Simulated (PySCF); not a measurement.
```xyz
18
charge 0, multiplicity 1
C    -2.9926    0.4623   -0.7001
Si   -1.1621    0.1536   -0.4264
P    -0.2405    1.9870    0.5400
Si    1.9200    1.4069    0.2014
P     2.3922   -0.1700    1.7584
Si    1.2925   -1.8677    0.7374
P    -0.9125   -1.5061    1.1007
H    -3.1421    1.2989   -1.4005
H    -3.4756   -0.4319   -1.1239
H    -3.4852    0.7096    0.2521
H    -0.4920   -0.1840   -1.7247
H    -0.3224    2.7812   -0.6491
H     2.7748    2.6003    0.4807
H     2.1898    0.9412   -1.1967
H     3.6603   -0.5077    1.1864
H     1.6766   -3.1394    1.4215
H     1.6315   -1.9851   -0.7172
H    -1.3334   -2.5370    0.2001
```

Work out the structure from the coordinates.

It has 18 atoms: 1 carbon, 11 hydrogen, 3 phosphorus and 3 silicon (CH11P3Si3). As SMILES it reads `C[SiH]1P[SiH2]P[SiH2]P1`. Independent rings (smallest set): 1 of 6 members. Among its groups: Si–H bond. The point group is Cs. Coordination: 1 C tetrahedral; 3 Si tetrahedral; 3 P trigonal pyramidal.

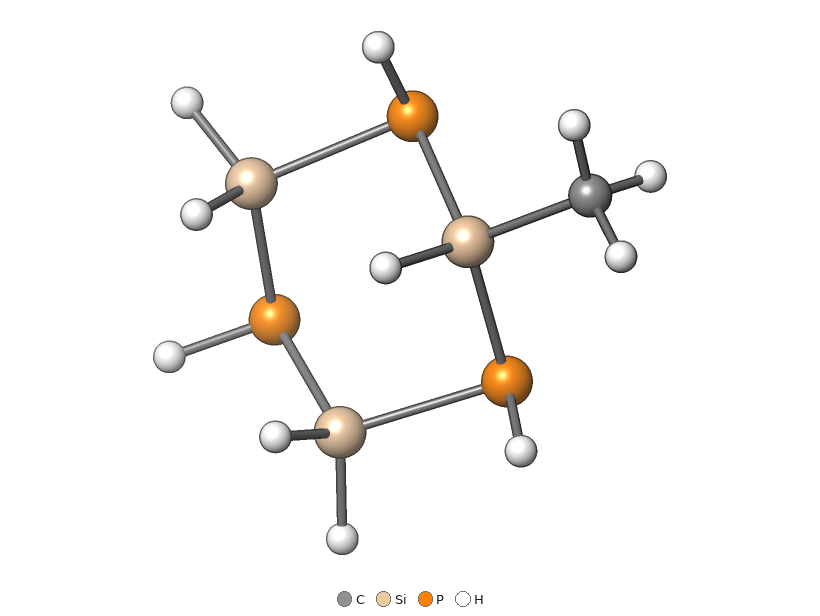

Figure made from data computed with PySCF.

The PBE/pcSseg-1 NMR shielding run behind this (18 atoms in its input) took 44 s (wall time) on one thread (processor not recorded).
